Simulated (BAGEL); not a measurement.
**HF/3-21G (density fitting with qzvpp-jkfit) run of CH6BFSi (SMILES CB(F)[SiH3])**

What is the energy change on altering one bond length of CH6BFSi at HF/3-21G (density fitting with qzvpp-jkfit)? 

The results are computed with BAGEL 1.2.2.

1 further run of the same task is left out (set aside as unsound or not needed).

### Step 1. The system as given

CH6BFSi has 10 atoms, charge 0, and is taken as a singlet. SMILES: `CB(F)[SiH3]`. The coordinates come from a PBE0-D4/def2-TZVP relaxation.

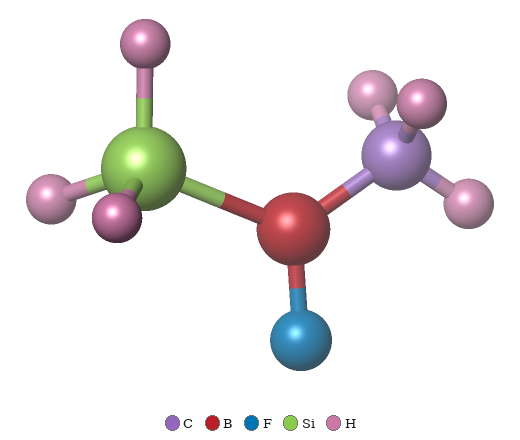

The structure, seen from a chosen angle (carbon purple, boron red, fluorine blue, silicon green, hydrogen pink).

### Step 2. The energy at HF/3-21G (density fitting with qzvpp-jkfit)

File input.json:

```json
{ "bagel": [

{
  "title": "molecule",
  "basis": "3-21g",
  "df_basis": "qzvpp-jkfit",
  "angstrom": true,
  "geometry": [
    { "atom": "C", "xyz": [      -0.194700,       1.062600,      -1.173800 ] },
    { "atom": "B", "xyz": [       0.436400,      -0.202200,      -0.521600 ] },
    { "atom": "F", "xyz": [       1.334700,      -0.902100,      -1.212300 ] },
    { "atom": "Si", "xyz": [      -0.009900,      -0.900200,       1.348500 ] },
    { "atom": "H", "xyz": [      -0.019200,       1.937900,      -0.537600 ] },
    { "atom": "H", "xyz": [       0.178600,       1.270800,      -2.178600 ] },
    { "atom": "H", "xyz": [      -1.285200,       0.955600,      -1.212600 ] },
    { "atom": "H", "xyz": [      -0.585400,      -2.272200,       1.261900 ] },
    { "atom": "H", "xyz": [      -0.994000,      -0.026800,       2.045400 ] },
    { "atom": "H", "xyz": [       1.222000,      -0.974700,       2.183600 ] }
  ]
},

{ "title": "hf" },

{ "title": "print", "file": "orbitals.molden", "orbitals": true }

]}
```

The run is started by

```console
BAGEL_NUM_THREADS=1 BAGEL input.json > input.out
```

The program printed:

```text
* using 1 threads per process

  ===============================================================
  ===============================================================

  *** Geometry ***

  { "atom" : "C", "xyz" : [     -0.367930,      2.008023,     -2.218161 ] },
  { "atom" : "B", "xyz" : [      0.824676,     -0.382103,     -0.985681 ] },
  { "atom" : "F", "xyz" : [      2.522217,     -1.704722,     -2.290915 ] },
  { "atom" : "Si", "xyz" : [     -0.018708,     -1.701131,      2.548296 ] },
  { "atom" : "H", "xyz" : [     -0.036283,      3.662100,     -1.015917 ] },
  { "atom" : "H", "xyz" : [      0.337505,      2.401464,     -4.116957 ] },
  { "atom" : "H", "xyz" : [     -2.428676,      1.805822,     -2.291482 ] },
  { "atom" : "H", "xyz" : [     -1.106246,     -4.293836,      2.384645 ] },
  { "atom" : "H", "xyz" : [     -1.878388,     -0.050645,      3.865246 ] },
  { "atom" : "H", "xyz" : [      2.309245,     -1.841916,      4.126406 ] },

  Number of auxiliary basis functions:      463

  Since a DF basis is specified, we compute 2- and 3-index integrals:
    o Being stored without compression. Storage requirement is 0.010 GB

  Number of basis functions:       52
  Number of electrons      :       40

    * METHOD: MOLECULE                             0.26

  *** RHF ***

  === Nuclear Repulsion ===
   144.5030856416

      * DIIS with orbital gradients will be used.

  === RHF iteration (3-21g) ===
      0       -451.92207879          0.02206670           0.05
      1       -452.01016091          0.01166989           0.04
      2       -452.03350470          0.00175206           0.04
      3       -452.03453696          0.00046688           0.04
      4       -452.03460104          0.00007924           0.04
      5       -452.03460446          0.00000992           0.04
      6       -452.03460452          0.00000238           0.04
      7       -452.03460453          0.00000066           0.04
      8       -452.03460453          0.00000019           0.04
      9       -452.03460453          0.00000007           0.04
     10       -452.03460453          0.00000002           0.04
     11       -452.03460453          0.00000000           0.04
    * SCF iteration converged.

    * Permanent dipole moment:
           (    0.305603,    -0.445981,     0.069496) a.u.

    * METHOD: HF                                   0.70

    * METHOD: PRINT                                0.01

  ===============================================================
```

It took 1.1 s on 1 thread of Arm Neoverse N1, shared host; peak memory 0.081 GiB.

### Step 3. The distorted shape at the same level

File hf.json:

```json
{ "bagel" : [

{
  "title" : "molecule",
  "basis" : "3-21g",
  "df_basis" : "qzvpp-jkfit",
  "angstrom" : true,
  "geometry" : [
    { "atom" : "C", "xyz" : [      -0.250686,       1.031375,      -1.023104 ] },
    { "atom" : "B", "xyz" : [       0.380414,      -0.233425,      -0.370904 ] },
    { "atom" : "F", "xyz" : [       1.278714,      -0.933325,      -1.061604 ] },
    { "atom" : "Si", "xyz" : [      -0.065886,      -0.931425,       1.499196 ] },
    { "atom" : "H", "xyz" : [      -0.075186,       1.906675,      -0.386904 ] },
    { "atom" : "H", "xyz" : [       0.178600,       1.270800,      -2.178600 ] },
    { "atom" : "H", "xyz" : [      -1.341186,       0.924375,      -1.061904 ] },
    { "atom" : "H", "xyz" : [      -0.641386,      -2.303425,       1.412596 ] },
    { "atom" : "H", "xyz" : [      -1.049986,      -0.058025,       2.196096 ] },
    { "atom" : "H", "xyz" : [       1.166014,      -1.005925,       2.334296 ] }
  ]
},

{ "title" : "hf" },

{ "title" : "print", "file" : "orbitals.molden", "orbitals" : true }

]}
```

The run is started by

```console
BAGEL_NUM_THREADS=1 BAGEL hf.json > hf.out
```

The program printed:

```text
* using 1 threads per process

  ===============================================================
  ===============================================================

  *** Geometry ***

  { "atom" : "C", "xyz" : [     -0.473728,      1.949016,     -1.933386 ] },
  { "atom" : "B", "xyz" : [      0.718878,     -0.441109,     -0.700907 ] },
  { "atom" : "F", "xyz" : [      2.416419,     -1.763729,     -2.006141 ] },
  { "atom" : "Si", "xyz" : [     -0.124506,     -1.760138,      2.833070 ] },
  { "atom" : "H", "xyz" : [     -0.142081,      3.603094,     -0.731143 ] },
  { "atom" : "H", "xyz" : [      0.337505,      2.401464,     -4.116957 ] },
  { "atom" : "H", "xyz" : [     -2.534474,      1.746816,     -2.006708 ] },
  { "atom" : "H", "xyz" : [     -1.212044,     -4.352842,      2.669420 ] },
  { "atom" : "H", "xyz" : [     -1.984186,     -0.109651,      4.150020 ] },
  { "atom" : "H", "xyz" : [      2.203447,     -1.900923,      4.411180 ] },

  Number of auxiliary basis functions:      463

  Since a DF basis is specified, we compute 2- and 3-index integrals:
    o Being stored without compression. Storage requirement is 0.010 GB

  Number of basis functions:       52
  Number of electrons      :       40

    * METHOD: MOLECULE                             0.26

  *** RHF ***

  === Nuclear Repulsion ===
   143.9060692587

      * DIIS with orbital gradients will be used.

  === RHF iteration (3-21g) ===
      0       -451.90960962          0.02179575           0.05
      1       -451.99585239          0.01167541           0.04
      2       -452.01919996          0.00174995           0.04
      3       -452.02025180          0.00046347           0.04
      4       -452.02031346          0.00008296           0.04
      5       -452.02031703          0.00001072           0.04
      6       -452.02031711          0.00000246           0.04
      7       -452.02031711          0.00000068           0.04
      8       -452.02031711          0.00000019           0.04
      9       -452.02031711          0.00000008           0.04
     10       -452.02031711          0.00000002           0.04
     11       -452.02031711          0.00000000           0.04
    * SCF iteration converged.

    * Permanent dipole moment:
           (    0.317468,    -0.423676,     0.014670) a.u.

    * METHOD: HF                                   0.70

    * METHOD: PRINT                                0.01

  ===============================================================
```

Wall time 1.1 s (1 thread of Arm Neoverse N1, shared host); peak memory 0.081 GiB.

### Step 4. What came out

Level: HF/3-21G (density fitting with qzvpp-jkfit).

| quantity | value |
| --- | --- |
| first shape: total energy | -452.03460 Eh |
| first shape: dipole moment | 1.39 D |
| first shape: HOMO energy | -11.00 eV |
| first shape: LUMO energy | 2.75 eV |
| first shape: HOMO–LUMO gap | 13.74 eV |
| distorted shape: total energy | -452.02032 Eh |
| distorted shape: dipole moment | 1.35 D |
| distorted shape: HOMO energy | -10.98 eV |
| distorted shape: LUMO energy | 2.72 eV |
| distorted shape: HOMO–LUMO gap | 13.70 eV |
| energy change with the C1–H6 bond stretched from 1.092 to 1.256 Å | 0.389 eV |

**Reading.** With the C1–H6 bond stretched from 1.092 to 1.256 Å the energy rises by 0.39 eV (37.5 kJ/mol). The first shape isn't relaxed at this level, so the change isn't measured from a minimum.
